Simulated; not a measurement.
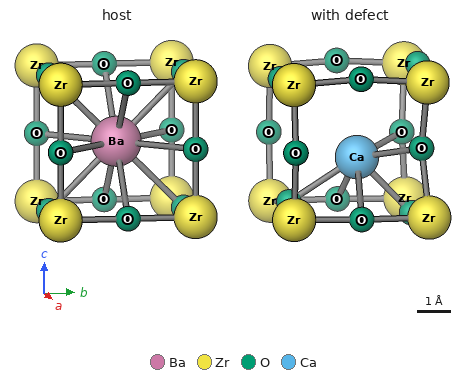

Left: perfect BaZrO3. Right: the same region with one point defect, after relaxing the atoms in a supercell of 40 sites. Style: ball-and-stick. Shown: the atoms within 3.8 Å of one point, slightly off an axis.

Theory: DFT, PBEsol, PAW, plane waves. (plane-wave cutoff 420 eV; k-point mesh 1 × 1 × 1; mesh shifted by (0.25, 0.25, 0.25); collinear spin) Fermi-Dirac smearing of 0.01 eV. A uniform background neutralises the charged cell. The axes drawn are those of the host's conventional cell.

Which defect is it?

A barium atom is replaced by calcium.

The charge state of the cell is +1.

How does the lattice respond?

In the host the Ba atom has 12 O at 2.96 Å; the Ca atom ends with 6 O at 2.43 to 2.70 Å. Of the host's atoms, an oxygen atom moves furthest from its site, by 0.35 Å. The Ca atom itself moves 0.54 Å from where it was put. The cell's net moment is 1.00 μB.

Limits of the set-up: the periodic images lie only 8.4 Å apart, so the values are limited by the cell's size; the cell is charged, on a uniform background, and energies carry no finite-size correction.

Cost: the PBEsol relaxation behind this (40 atoms in its input) took 13 s on one NVIDIA GB200 GPU, with 8 threads of Arm Neoverse V2. Command: `dft run in.yaml --threads 8 --pin off --max-ram 118750MiB --runs-dir r --events-out ev --progress --plain --backend cuda --devices 0, --max-vram 170GiB`. The machine was shared with other jobs. The program was a development build.
